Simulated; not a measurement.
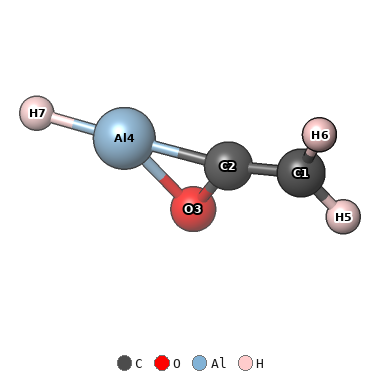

The system is C₂H₃AlO (SMILES C=[C]1[O][AlH]1) with the probe HF; the picture shows it without the atoms that are moved over the map. The probe is moved over a plane parallel to the molecule's main plane, 2.50 Å above it. The first coordinate is: x of the probe's H atom; the second: y of the probe's H atom. Nothing is relaxed (molecule and probe rigid, the probe upright with H nearest the plane). The scan uses a 13 × 9 grid. Points are written as (first, second). Energies are in cm⁻¹, from molecule and probe far apart, each relaxed in its own basis (no counterpoise correction). All numbers below come from RKS PBE-D4/def2-SVPD.

Range: x of the probe's H atom from −4.08 to 4.08 Å; y of the probe's H atom from −2.72 to 2.72 Å.

What will the energy surface look like?

Answer. The lowest grid point is at (1.36 Å, 0.00 Å), −2421 cm⁻¹ from molecule and probe far apart, each relaxed in its own basis (no counterpoise correction). The highest grid point, (−2.04 Å, −0.68 Å), lies 4029 cm⁻¹ above the lowest. Near the minimum the well is nearly round, with a curvature of about 0.17 eV/Å².

```tsv
y of the probe's H atom ↓, x of the probe's H atom →	−4.08	−3.40	−2.72	−2.04	−1.36	−0.68	0.00	0.68	1.36	2.04	2.72	3.40	4.08
2.72	−32	−110	−271	−541	−866	−1097	−1109	−938	−715	−516	−353	−224	−133
2.04	−3	−67	−242	−606	−1117	−1519	−1551	−1309	−1032	−782	−550	−347	−199
1.36	35	39	−38	−369	−1023	−1642	−1798	−1636	−1443	−1188	−848	−525	−289
0.68	58	181	367	334	−255	−1111	−1672	−1932	−1981	−1714	−1201	−714	−379
0.00	38	262	768	1236	901	−253	−1429	−2189	−2421	−2095	−1429	−823	−427
−0.68	−11	224	863	1608	1448	158	−1260	−2113	−2322	−1984	−1349	−778	−402
−1.36	−28	156	674	1262	1123	102	−997	−1600	−1700	−1443	−1005	−597	−314
−2.04	8	129	442	748	624	17	−630	−969	−1002	−850	−611	−378	−204
−2.72	60	130	280	405	320	16	−309	−486	−507	−435	−319	−202	−111
```

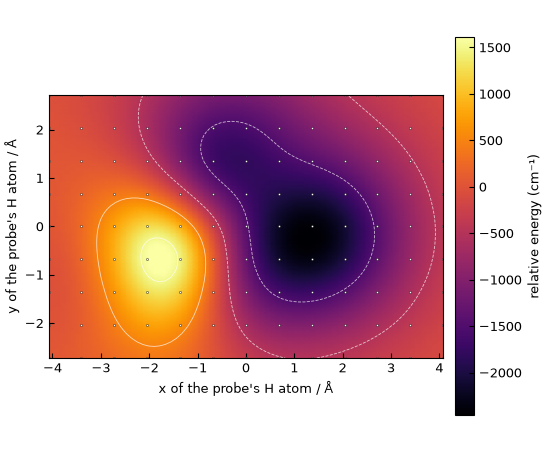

In the figure: a smooth colour map with a few white contour lines, dots at the grid points. Between grid points the surface is interpolated.

Each point was launched as `dft run input.yaml --threads 1 --pin off --max-ram 2560MiB --backend cpu --events-out ev --progress --plain --runs-dir out`. Time for the 117 points that were run: 12 min on 1 thread of Arm Neoverse V1 (shared host).
